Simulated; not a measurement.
# Cl2HInO: molecular dynamics

Purpose: to follow the molecule's vibrations and see whether its bonds hold. The start is relaxed first. Runs: 40 steps of 2 fs under a Nosé-Hoover thermostat at 200 K; 150 steps of 0.25 fs at constant energy, with velocities drawn for 1000 K.

Program: an electronic-structure code. Level of theory: RKS BHLYP-D4/def2-SVP. These are calculated values, not measurements.

## (1) Starting point

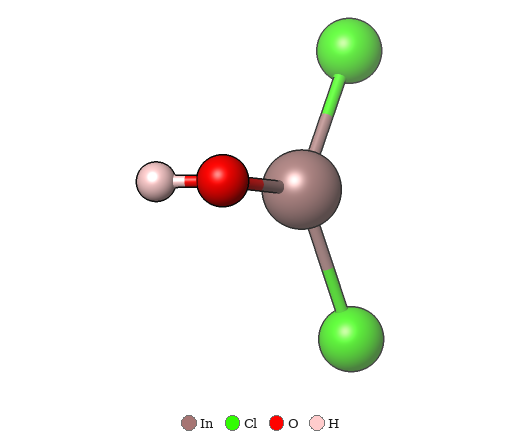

Start, viewed from a free direction; indium brown, chlorine green, oxygen red, hydrogen pink.

As a file:

```xyz
5

In    0.0000    0.0000    0.0000
Cl    0.0000    0.0000    2.4400
O     1.7233    0.0000   -0.9950
H     2.0232   -0.9519   -1.1499
Cl   -2.1130    0.0000   -1.2200
```

## (2) Preparing the start

The input, input.yaml:

```yaml
crystal:
  periodic: [false, false, false]
  atoms:
    - { symbol: In, position_ang: [0.0, 0.0, 0.0] }
    - { symbol: Cl, position_ang: [0.0, 0.0, 2.44] }
    - { symbol: O, position_ang: [1.7233, 0.0, -0.995] }
    - { symbol: H, position_ang: [2.0232, -0.9519, -1.1499] }
    - { symbol: Cl, position_ang: [-2.113, 0.0, -1.22] }
basis:
  gaussian: { orbitals: def2-SVP }
hamiltonian:
  xc: { name: BHLYP }
  dispersion: d4
relax:
  f_tol: 0.02
  max_steps: 40
```

Started as:

```console
dft run input.yaml --threads 1 --pin off --max-ram 2048MiB --backend cpu --events-out ev --progress --plain --runs-dir out
```

Standard output, cut to the lines that bear on the results:

```text
Warning: RAYON_NUM_THREADS=1 ignored (pool sized by the plan → 1); use --threads N
[...]
Functional definition: BHLYP
[...]
897 factors; integrals over basis functions are off by at most 2.7e-4 eV
[...]
mean field -32272.31688584 eV, -1185.9857705926 hartree, gradient 2.3e-5 eV, S^2 0.000000; 0 other end points of the search recorded, 0 dependent functions left out
[...]
reference -32272.31705523 eV, -1185.9857768174 hartree; 32, 32 occupied and 49, 49 virtual orbitals, 897 factors
relax step   1: F+E_penalty+E_count = -32272.50814658 eV  Δ(F+E_penalty+E_count) = +0.000e0 eV  max|allowed force component| = 2.364e0 eV/Å  Δτ_max = 0.0000 Å  (28 SCF iters, accepted)
[...]
relax step   4: F+E_penalty+E_count = -32272.77902645 eV  Δ(F+E_penalty+E_count) = -4.122e-3 eV  max|allowed force component| = 1.749e-1 eV/Å  Δτ_max = 0.0442 Å  (33 SCF iters, accepted)
[...]
relax step   7: F+E_penalty+E_count = -32272.82757495 eV  Δ(F+E_penalty+E_count) = -2.339e-2 eV  max|allowed force component| = 2.477e-1 eV/Å  Δτ_max = 0.0979 Å  (29 SCF iters, accepted)
[...]
relax step  10: F+E_penalty+E_count = -32272.87729946 eV  Δ(F+E_penalty+E_count) = -1.768e-2 eV  max|allowed force component| = 3.631e-2 eV/Å  Δτ_max = 0.1336 Å  (30 SCF iters, accepted)
[...]
relax step  11: F+E_penalty+E_count = -32272.87647757 eV  Δ(F+E_penalty+E_count) = +8.219e-4 eV  max|allowed force component| = 1.826e-1 eV/Å  Δτ_max = 0.0402 Å  (29 SCF iters, rejected (line search))
[...]
relax step  12: F+E_penalty+E_count = -32272.87766589 eV  Δ(F+E_penalty+E_count) = -3.664e-4 eV  max|allowed force component| = 1.738e-3 eV/Å  Δτ_max = 0.0185 Å  (28 SCF iters, accepted)
897 factors; integrals over basis functions are off by at most 5.0e-4 eV
[...]
mean field -32272.67958469 eV, -1185.9990995293 hartree, gradient 2.5e-5 eV, S^2 0.000000; 1 other end points of the search recorded, 0 dependent functions left out
[...]
reference -32272.67975013 eV, -1185.9991056091 hartree; 32, 32 occupied and 49, 49 virtual orbitals, 897 factors
Total energy: -32272.87783133 eV, -1186.0063849589 hartree
Atom 0 at    -0.090204    -0.114703    -0.094546 Å, force     0.001402    -0.001017    -0.000131 eV/Å
Atom 1 at     0.089578    -0.076876     2.226089 Å, force    -0.000235     0.000007    -0.000903 eV/Å
Atom 2 at     1.487952    -0.419691    -1.225978 Å, force     0.000197    -0.001576     0.001658 eV/Å
Atom 3 at     2.304258    -0.551574    -0.745875 Å, force    -0.000574     0.001738    -0.000752 eV/Å
Atom 4 at    -2.158084     0.210943    -1.084591 Å, force    -0.000791     0.000847     0.000128 eV/Å
Dipole moment:     0.324265    -0.054633     0.090503 e Å
```

It took 58 s on 1 thread of Arm Neoverse V1, shared host; peak memory 0.17 GiB.

Step by step:

```tsv
step	energy from step 1 (eV)	largest force component (eV/Å)
1	0.0000	2.3643
2	-0.1771	1.2409
3	-0.2668	0.1832
4	-0.2709	0.1749
5	-0.2960	0.1567
6x	-0.2719	1.7766
7	-0.3194	0.2477
8	-0.3306	0.8112
9	-0.3515	0.3596
10	-0.3692	0.0363
11x	-0.3683	0.1826
12	-0.3695	0.0017
```

Step 1 is the start. 2 steps were tried and not accepted (6, 11; marked x where the table lists them).

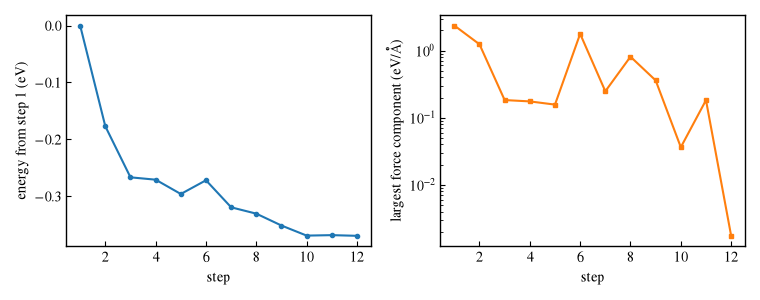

How energy and force went from step to step.

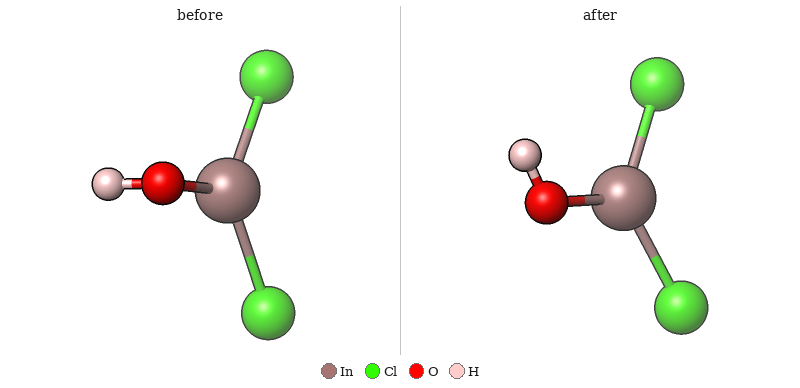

The structure before (left) and after (right), drawn at the same scale.

After: Bond lengths: In1–Cl2 2.328 Å, In1–O3 1.966 Å, O3–H4 0.956 Å, In1–Cl5 2.316 Å. Angles: Cl2–In1–O3 121.0°, Cl2–In1–Cl5 119.5°, O3–In1–Cl5 119.5°, In1–O3–H4 114.7°.

## (3) Run 1

40 steps of 2 fs under a Nosé-Hoover thermostat at 200 K, from the relaxed start.

The input, input.yaml:

```yaml
crystal:
  periodic: [false, false, false]
  atoms:
    - { symbol: In, position_ang: [-0.090204, -0.114703, -0.094546] }
    - { symbol: Cl, position_ang: [0.089578, -0.076876, 2.226089] }
    - { symbol: O, position_ang: [1.487952, -0.419691, -1.225978] }
    - { symbol: H, position_ang: [2.304258, -0.551574, -0.745875] }
    - { symbol: Cl, position_ang: [-2.158084, 0.210943, -1.084591] }
basis:
  gaussian: { orbitals: def2-SVP }
hamiltonian:
  xc: { name: BHLYP }
  dispersion: d4
md:
  timestep: 2.0
  n_steps: 40
  ensemble: nvt_nose_hoover
  temperature: 200.0
  initial_velocities: maxwell_boltzmann
  seed: 411939
```

Started as:

```console
dft run input.yaml --threads 1 --pin off --max-ram 2048MiB --backend cpu --events-out ev --progress --plain --runs-dir out
```

Standard output, cut to the lines that bear on the results:

```text
Warning: RAYON_NUM_THREADS=1 ignored (pool sized by the plan → 1); use --threads N
[...]
[... 1 set-up line as earlier in the session ...]
[...]
897 factors; integrals over basis functions are off by at most 2.2e-4 eV
[...]
mean field -32272.67958984 eV, -1185.9990997188 hartree, gradient 3.2e-5 eV, S^2 0.000000; 0 other end points of the search recorded, 0 dependent functions left out
[...]
reference -32272.67975546 eV, -1185.9991058050 hartree; 32, 32 occupied and 49, 49 virtual orbitals, 897 factors
md step     0: t =     0.00 fs  T =   200.0 K  F+E_penalty+E_count = -32272.87767105 eV  E_kin = 0.077556 eV  conserved = -32272.80011505 eV  (26 SCF iters)
[...]
md step    10: t =    20.00 fs  T =   129.9 K  F+E_penalty+E_count = -32272.84474995 eV  E_kin = 0.050380 eV  conserved = -32272.79481704 eV  (27 SCF iters, 3 dispersion substeps)
[...]
md step    39: t =    78.00 fs  T =   102.9 K  F+E_penalty+E_count = -32272.83095957 eV  E_kin = 0.039894 eV  conserved = -32272.79959975 eV  (27 SCF iters, 3 dispersion substeps)
[...]
md step    40: t =    80.00 fs  T =   101.2 K  F+E_penalty+E_count = -32272.82540823 eV  E_kin = 0.039255 eV  conserved = -32272.79542707 eV  (27 SCF iters, 3 dispersion substeps)
Total energy: -32272.82557374 eV, -1186.0044645281 hartree
Atom 0 at    -0.100943    -0.178872    -0.086232 Å, force     0.004037     0.400204    -0.040020 eV/Å
Atom 1 at     0.104529    -0.014393     2.225497 Å, force    -0.020596    -0.109589     0.015910 eV/Å
Atom 2 at     1.483025    -0.274432    -1.243462 Å, force    -0.770154    -0.219549    -0.460912 eV/Å
Atom 3 at     2.307311    -0.111397    -0.821184 Å, force     0.799369     0.077418     0.446250 eV/Å
Atom 4 at    -2.136115     0.278221    -1.100897 Å, force    -0.012656    -0.148485     0.038772 eV/Å
Dipole moment:     0.306375    -0.127366     0.104187 e Å
```

Run time: 2.9 min. Hardware: 1 thread of Arm Neoverse V1, shared host; peak memory 0.17 GiB.

## (4) The trajectory

The trajectory, every 2 steps (energies from step 0):

```tsv
time (fs)	T (K)	potential energy change (meV/atom)	conserved energy change (meV/atom)
0.0	200	0.0	0.00
4.0	178	1.7	0.02
8.0	139	5.2	0.40
12.0	120	6.7	0.51
16.0	125	6.7	0.83
20.0	130	6.6	1.06
24.0	103	8.6	0.96
28.0	72	11.3	1.16
32.0	74	10.9	0.91
36.0	107	8.1	0.58
40.0	120	7.1	0.46
44.0	103	8.1	0.08
48.0	77	10.3	0.09
52.0	72	11.0	0.32
56.0	92	9.7	0.38
60.0	98	9.7	0.76
64.0	76	11.8	0.99
68.0	31	15.5	1.09
72.0	36	15.5	1.35
76.0	76	12.3	1.02
80.0	101	10.5	0.94
```

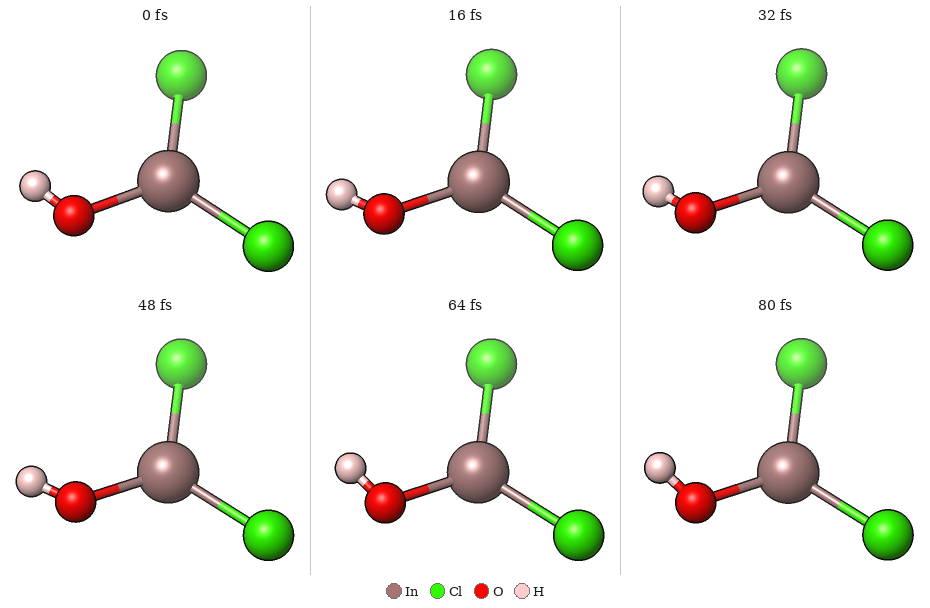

The system at six times, viewed from a chosen angle. Sticks join atoms within a bonding distance in each frame.

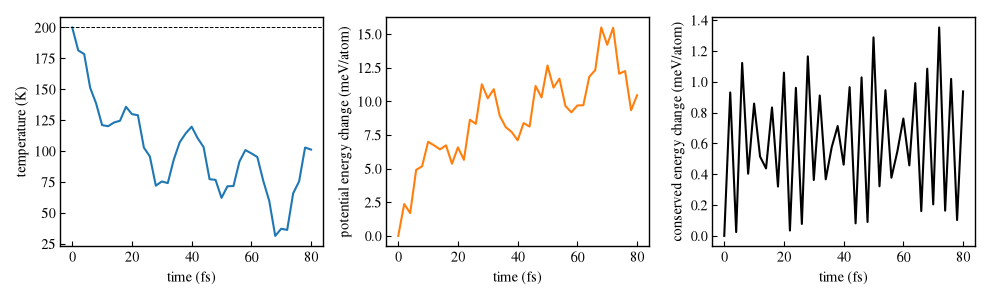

Time series of the run, each on its own scale. The dashed line is the set temperature.

[end of part 1 of 2]
